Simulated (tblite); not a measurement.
## Geometry relaxation, with input and output: CH$_{3}$ClGeNSb (part 1 of 2)

System: CH$_{3}$ClGeNSb.
Method: GFN2-xTB, R-SCC, ddPCM solvent (tblite 0.8.0).

The geometry: force field.

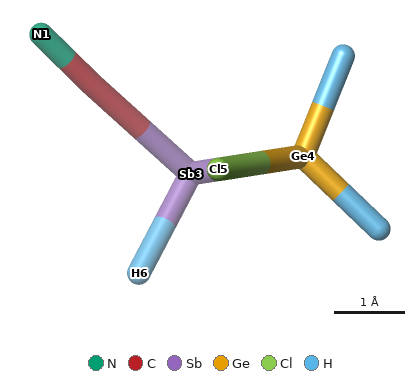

Figure 1. The input geometry (stick view, seen at a tilt; atoms are numbered from 1 in the order of the input). Sticks mark near contacts. Bond lengths as drawn: Cl–Ge 2.20 Å, C–N 1.11 Å, C–Sb 2.08 Å, Ge–H 1.52 to 1.56 Å, Ge–Sb 2.62 Å and H–Sb 1.77 Å.

## Input file (script.py)
```python
import json
import numpy as np
from ase import Atom, Atoms
from tblite.ase import TBLite
from ase.units import kcal, mol as mol_
from ase.units import Debye
from ase.optimize import LBFGS

mol = Atoms([
    Atom("N", (-2.844800, -0.560800, 0.714300)),
    Atom("C", (-1.801700, -0.366100, 1.041800)),
    Atom("Sb", (0.169000, -0.082500, 1.647000)),
    Atom("Ge", (1.126300, -0.242700, -0.791300)),
    Atom("Cl", (-0.153800, 1.009000, -2.077200)),
    Atom("H", (0.057300, 1.681900, 1.535900)),
    Atom("H", (0.970400, -1.720200, -1.266200)),
    Atom("H", (2.569400, 0.224200, -0.860100)),
])
start = mol.get_positions()

mol.calc = TBLite(
    method="GFN2-xTB",
    charge=0,
    solvation=("ddX", 78.4, "pcm"),
    verbosity=0,
)
opt = LBFGS(mol, trajectory="opt.traj", logfile="-")
done = opt.run(fmax=0.005, steps=400)
print("converged:", done, "after", opt.nsteps, "steps")
print(f"E: {mol.get_potential_energy() / (kcal / mol_):.6f} kcal/mol")
print(f"Dipole: {np.linalg.norm(mol.get_dipole_moment()) / Debye:.4f} D")
print("Charges:", np.round(mol.get_charges(), 4))
print("Final positions (angstrom):")
for a in mol:
    print(f"{a.symbol:<2} {a.x:12.6f} {a.y:12.6f} {a.z:12.6f}")
print(f"largest displacement {np.linalg.norm(mol.positions - start, axis=1).max():.4f} angstrom")
json.dump(dict(energy=mol.get_potential_energy(), forces=mol.get_forces().tolist(), dipole=mol.get_dipole_moment().tolist(), charges=mol.get_charges().tolist(),
               symbols=mol.get_chemical_symbols(), start=start.tolist(), final=mol.positions.tolist(), success=bool(done)), open("results.json", "w"))
```

Launched with:
```bash
python script.py
```

## Log
```
Step     Time          Energy          fmax
LBFGS:    0 18:27:57     -415.808576        5.077864
LBFGS:    1 18:27:57     -415.373899        9.971052
LBFGS:    2 18:27:57     -415.937746        2.150202
LBFGS:    3 18:27:58     -415.981930        1.098340
LBFGS:    4 18:27:58     -416.011798        0.872819
LBFGS:    5 18:27:58     -416.061124        0.460707
LBFGS:    6 18:27:58     -416.071554        0.410402
LBFGS:    7 18:27:59     -416.100915        0.258947
LBFGS:    8 18:27:59     -416.103087        0.158322
LBFGS:    9 18:27:59     -416.105717        0.130573
LBFGS:   10 18:27:59     -416.106888        0.135624
LBFGS:   11 18:27:59     -416.107958        0.115594
LBFGS:   12 18:28:00     -416.108757        0.101503
LBFGS:   13 18:28:00     -416.109700        0.106754
LBFGS:   14 18:28:00     -416.110438        0.107738
LBFGS:   15 18:28:00     -416.110923        0.064675
LBFGS:   16 18:28:00     -416.111262        0.061608
LBFGS:   17 18:28:01     -416.111616        0.079010
LBFGS:   18 18:28:01     -416.111939        0.073096
LBFGS:   19 18:28:01     -416.112136        0.052898
LBFGS:   20 18:28:01     -416.112274        0.042128
LBFGS:   21 18:28:01     -416.112449        0.055135
LBFGS:   22 18:28:01     -416.112708        0.064487
LBFGS:   23 18:28:02     -416.113005        0.061776
LBFGS:   24 18:28:02     -416.113206        0.042031
LBFGS:   25 18:28:02     -416.113293        0.024418
LBFGS:   26 18:28:02     -416.113333        0.023040
LBFGS:   27 18:28:02     -416.113371        0.022515
LBFGS:   28 18:28:02     -416.113431        0.037450
LBFGS:   29 18:28:03     -416.113539        0.054786
LBFGS:   30 18:28:03     -416.113723        0.065858
LBFGS:   31 18:28:03     -416.113963        0.056896
LBFGS:   32 18:28:03     -416.114152        0.041213
LBFGS:   33 18:28:03     -416.114236        0.018975
LBFGS:   34 18:28:04     -416.114272        0.023150
LBFGS:   35 18:28:04     -416.114317        0.030097
LBFGS:   36 18:28:04     -416.114398        0.042313
LBFGS:   37 18:28:04     -416.114505        0.045843
LBFGS:   38 18:28:04     -416.114593        0.029531
LBFGS:   39 18:28:04     -416.114637        0.018798
LBFGS:   40 18:28:04     -416.114658        0.013411
LBFGS:   41 18:28:05     -416.114672        0.014371
LBFGS:   42 18:28:05     -416.114687        0.013547
LBFGS:   43 18:28:05     -416.114704        0.017071
LBFGS:   44 18:28:05     -416.114726        0.018700
LBFGS:   45 18:28:05     -416.114753        0.021366
LBFGS:   46 18:28:05     -416.114777        0.019752
LBFGS:   47 18:28:06     -416.114791        0.014014
LBFGS:   48 18:28:06     -416.114800        0.009302
LBFGS:   49 18:28:06     -416.114809        0.016203
LBFGS:   50 18:28:06     -416.114825        0.025655
LBFGS:   51 18:28:06     -416.114846        0.025384
LBFGS:   52 18:28:06     -416.114862        0.015468
LBFGS:   53 18:28:07     -416.114868        0.005139
LBFGS:   54 18:28:07     -416.114871        0.006209
LBFGS:   55 18:28:07     -416.114874        0.009181
LBFGS:   56 18:28:07     -416.114878        0.009443
LBFGS:   57 18:28:07     -416.114884        0.011040
LBFGS:   58 18:28:07     -416.114890        0.010072
LBFGS:   59 18:28:07     -416.114895        0.005371
LBFGS:   60 18:28:07     -416.114896        0.005780
LBFGS:   61 18:28:08     -416.114897        0.003519
converged: True after 61 steps
E: -9595.837570 kcal/mol
Dipole: 6.6342 D
Charges: [-0.2514  0.0075  0.389   0.1679 -0.2252 -0.0378 -0.0325 -0.0175]
Final positions (angstrom):
N     -2.779236    -0.520184     0.594107
C     -1.727378    -0.320995     1.003211
Sb     0.207102    -0.039857     1.799613
Ge     1.050748    -0.255779    -0.671160
Cl    -0.126272     0.922608    -1.996545
H     -0.011416     1.625931     1.521177
H      0.994896    -1.646691    -1.311355
H      2.483658     0.177767    -0.994848
largest displacement 0.1663 angstrom
```

## Trajectory as extended XYZ (Å, eV, eV/Å), 26 of the 62 frames kept, from step=0 to step=61
```
8
Properties=species:S:1:pos:R:3:forces:R:3 step=0 energy=-415.80858
N    -2.8448   -0.5608    0.7143   -4.7850  -0.9170  -1.4309
C    -1.8017   -0.3661    1.0418    4.4862   1.0405   1.1337
Sb    0.1690   -0.0825    1.6470    0.5671   0.3942   0.3811
Ge    1.1263   -0.2427   -0.7913   -1.0690   0.1439   0.2886
Cl   -0.1538    1.0090   -2.0772    0.6151  -0.5075   0.2864
H     0.0573    1.6819    1.5359   -0.1215  -0.5158  -0.0744
H     0.9704   -1.7202   -1.2662    0.2689   0.4507  -0.2115
H     2.5694    0.2242   -0.8601    0.0382  -0.0891  -0.3731
8
Properties=species:S:1:pos:R:3:forces:R:3 step=2 energy=-415.93775
N    -2.8742   -0.5668    0.7063    1.7116   0.3019   0.5776
C    -1.7816   -0.3580    1.0427   -1.9717  -0.1862  -0.8372
Sb    0.1837   -0.0741    1.6561    0.4778   0.3081   0.3928
Ge    1.1059   -0.2397   -0.7861   -0.6565   0.1435   0.2568
Cl   -0.1415    0.9989   -2.0715    0.4853  -0.4007   0.1954
H     0.0548    1.6715    1.5344   -0.1112  -0.4218  -0.0716
H     0.9757   -1.7111   -1.2704    0.2217   0.3916  -0.1940
H     2.5693    0.2222   -0.8674   -0.1570  -0.1363  -0.3197
8
Properties=species:S:1:pos:R:3:forces:R:3 step=5 energy=-416.06112
N    -2.8740   -0.5692    0.7113    0.2421   0.0603   0.0384
C    -1.7910   -0.3393    1.0155    0.1132   0.0657   0.0347
Sb    0.2166   -0.0474    1.6984   -0.2902  -0.1818   0.1851
Ge    1.0484   -0.2263   -0.7503    0.3262  -0.1188   0.3028
Cl   -0.0919    0.9587   -2.0565   -0.0351   0.0718  -0.2108
H     0.0413    1.6285    1.5251   -0.0922   0.0609  -0.0762
H     1.0007   -1.6659   -1.2941    0.0767   0.1723  -0.1196
H     2.5420    0.2037   -0.9052   -0.3407  -0.1305  -0.1545
8
Properties=species:S:1:pos:R:3:forces:R:3 step=7 energy=-416.10091
N    -2.8571   -0.5652    0.7144    0.2421   0.0918  -0.0024
C    -1.7746   -0.3215    1.0090   -0.0672  -0.0516   0.0689
Sb    0.2023   -0.0532    1.7407   -0.1759  -0.0912   0.1196
Ge    1.0509   -0.2315   -0.7018   -0.0415  -0.0428  -0.0404
Cl   -0.0693    0.9449   -2.0700   -0.0021   0.0099  -0.0074
H     0.0242    1.6134    1.5121   -0.0525   0.0856  -0.0254
H     1.0216   -1.6254   -1.3191   -0.0036  -0.0509  -0.0541
H     2.4941    0.1813   -0.9411    0.1008   0.0491  -0.0589
8
Properties=species:S:1:pos:R:3:forces:R:3 step=10 energy=-416.10689
N    -2.8451   -0.5585    0.7103   -0.1008   0.0124  -0.0898
C    -1.7678   -0.3219    1.0184    0.0566  -0.0009   0.0689
Sb    0.1861   -0.0607    1.7565    0.0729   0.0649   0.0595
Ge    1.0497   -0.2361   -0.6987   -0.0143   0.0004  -0.0076
Cl   -0.0677    0.9448   -2.0726    0.0084  -0.0140   0.0310
H     0.0169    1.6185    1.5086   -0.0428  -0.0356   0.0080
H     1.0234   -1.6263   -1.3277   -0.0085  -0.0540  -0.0466
H     2.4967    0.1831   -0.9506    0.0285   0.0268  -0.0232
8
Properties=species:S:1:pos:R:3:forces:R:3 step=12 energy=-416.10876
N    -2.8422   -0.5536    0.7033    0.0275   0.0343  -0.0433
C    -1.7666   -0.3230    1.0254   -0.0647  -0.0242   0.0230
Sb    0.1859   -0.0582    1.7687    0.0800   0.0470  -0.0083
Ge    1.0457   -0.2378   -0.6977    0.0907  -0.0360   0.0278
Cl   -0.0650    0.9424   -2.0705   -0.0284   0.0156   0.0036
H     0.0102    1.6170    1.5076   -0.0397  -0.0185   0.0128
H     1.0240   -1.6298   -1.3353   -0.0106  -0.0148  -0.0197
H     2.5000    0.1858   -0.9573   -0.0550  -0.0033   0.0040
8
Properties=species:S:1:pos:R:3:forces:R:3 step=15 energy=-416.11092
N    -2.8380   -0.5438    0.6888    0.0561   0.0274  -0.0043
C    -1.7680   -0.3268    1.0383    0.0049  -0.0078   0.0008
Sb    0.1934   -0.0512    1.7797   -0.0050  -0.0236  -0.0600
Ge    1.0519   -0.2451   -0.6944   -0.0060  -0.0312  -0.0009
Cl   -0.0659    0.9418   -2.0666   -0.0024  -0.0160   0.0454
H    -0.0028    1.6148    1.5080   -0.0305   0.0286   0.0021
H     1.0231   -1.6359   -1.3457    0.0018   0.0328   0.0145
H     2.4984    0.1889   -0.9640   -0.0191  -0.0103   0.0025
8
Properties=species:S:1:pos:R:3:forces:R:3 step=17 energy=-416.11162
N    -2.8340   -0.5390    0.6834   -0.0259   0.0060  -0.0173
C    -1.7666   -0.3285    1.0427    0.0781   0.0115  -0.0027
Sb    0.1958   -0.0507    1.7774   -0.0031  -0.0107  -0.0199
Ge    1.0550   -0.2500   -0.6933   -0.0559   0.0139  -0.0162
Cl   -0.0673    0.9409   -2.0620    0.0064  -0.0267   0.0548
H    -0.0091    1.6166    1.5086   -0.0215   0.0098  -0.0024
H     1.0227   -1.6354   -1.3474    0.0053   0.0027   0.0046
H     2.4957    0.1889   -0.9652    0.0164  -0.0065  -0.0010
8
Properties=species:S:1:pos:R:3:forces:R:3 step=20 energy=-416.11227
N    -2.8283   -0.5323    0.6772    0.0106   0.0068   0.0044
C    -1.7619   -0.3297    1.0449    0.0127   0.0032  -0.0400
Sb    0.1990   -0.0504    1.7752    0.0085   0.0092   0.0252
Ge    1.0526   -0.2531   -0.6932    0.0130   0.0120   0.0039
Cl   -0.0683    0.9374   -2.0520   -0.0365   0.0157   0.0025
H    -0.0182    1.6182    1.5087   -0.0086  -0.0112  -0.0048
H     1.0230   -1.6352   -1.3495    0.0011  -0.0220  -0.0003
H     2.4942    0.1879   -0.9670   -0.0008  -0.0137   0.0092
8
Properties=species:S:1:pos:R:3:forces:R:3 step=22 energy=-416.11271
N    -2.8245   -0.5280    0.6744    0.0565   0.0120   0.0131
C    -1.7563   -0.3297    1.0404   -0.0424  -0.0082  -0.0403
Sb    0.2018   -0.0492    1.7764    0.0032   0.0080   0.0179
Ge    1.0509   -0.2526   -0.6934    0.0400  -0.0363   0.0187
Cl   -0.0731    0.9367   -2.0448   -0.0496   0.0341  -0.0231
H    -0.0244    1.6179    1.5080    0.0002  -0.0079  -0.0041
H     1.0235   -1.6377   -1.3502   -0.0036   0.0065   0.0131
H     2.4941    0.1854   -0.9666   -0.0043  -0.0081   0.0048
8
Properties=species:S:1:pos:R:3:forces:R:3 step=24 energy=-416.11321
N    -2.8178   -0.5210    0.6695    0.0256   0.0007  -0.0071
C    -1.7479   -0.3299    1.0336   -0.0234  -0.0060  -0.0085
Sb    0.2057   -0.0473    1.7791   -0.0042   0.0049   0.0026
Ge    1.0519   -0.2549   -0.6923    0.0061  -0.0393   0.0137
Cl   -0.0833    0.9379   -2.0359   -0.0216   0.0120  -0.0073
H    -0.0336    1.6173    1.5070    0.0140  -0.0037  -0.0042
H     1.0237   -1.6411   -1.3507   -0.0078   0.0270   0.0198
H     2.4935    0.1818   -0.9660    0.0113   0.0044  -0.0090
8
Properties=species:S:1:pos:R:3:forces:R:3 step=27 energy=-416.11337
N    -2.8157   -0.5196    0.6666   -0.0098  -0.0074  -0.0189
C    -1.7464   -0.3303    1.0324    0.0090   0.0015   0.0038
Sb    0.2061   -0.0464    1.7803   -0.0027  -0.0010   0.0032
Ge    1.0526   -0.2577   -0.6908   -0.0025   0.0213   0.0032
Cl   -0.0870    0.9386   -2.0339    0.0008  -0.0119   0.0168
H    -0.0346    1.6169    1.5063    0.0151   0.0011  -0.0053
H     1.0230   -1.6401   -1.3497   -0.0087  -0.0036   0.0043
H     2.4941    0.1814   -0.9671   -0.0013  -0.0001  -0.0071
8
Properties=species:S:1:pos:R:3:forces:R:3 step=29 energy=-416.11354
N    -2.8135   -0.5194    0.6613    0.0144  -0.0044  -0.0095
C    -1.7450   -0.3305    1.0304   -0.0149   0.0007  -0.0046
Sb    0.2059   -0.0456    1.7820   -0.0009  -0.0105   0.0065
Ge    1.0521   -0.2583   -0.6884    0.0243   0.0490   0.0022
Cl   -0.0911    0.9376   -2.0293    0.0018  -0.0113   0.0164
H    -0.0322    1.6164    1.5045    0.0111   0.0110  -0.0043
H     1.0207   -1.6383   -1.3468   -0.0094  -0.0283  -0.0063
H     2.4951    0.1809   -0.9695   -0.0265  -0.0062  -0.0004
8
Properties=species:S:1:pos:R:3:forces:R:3 step=32 energy=-416.11415
N    -2.8015   -0.5182    0.6353    0.0396  -0.0041   0.0060
C    -1.7381   -0.3313    1.0203   -0.0368   0.0078  -0.0168
Sb    0.2062   -0.0435    1.7897    0.0029  -0.0124   0.0064
Ge    1.0545   -0.2548   -0.6786    0.0267   0.0052  -0.0021
Cl   -0.1114    0.9325   -2.0048    0.0032   0.0075  -0.0013
H    -0.0227    1.6166    1.4965   -0.0002   0.0189   0.0100
H     1.0093   -1.6363   -1.3351   -0.0023  -0.0254  -0.0012
H     2.4958    0.1778   -0.9791   -0.0330   0.0027  -0.0010
```

Cost: the tblite run behind this (8 atoms in its input) took 12 s (wall time) on one thread of Intel Xeon 6975P-C (Granite Rapids). The host was shared with other jobs, which can slow a run.
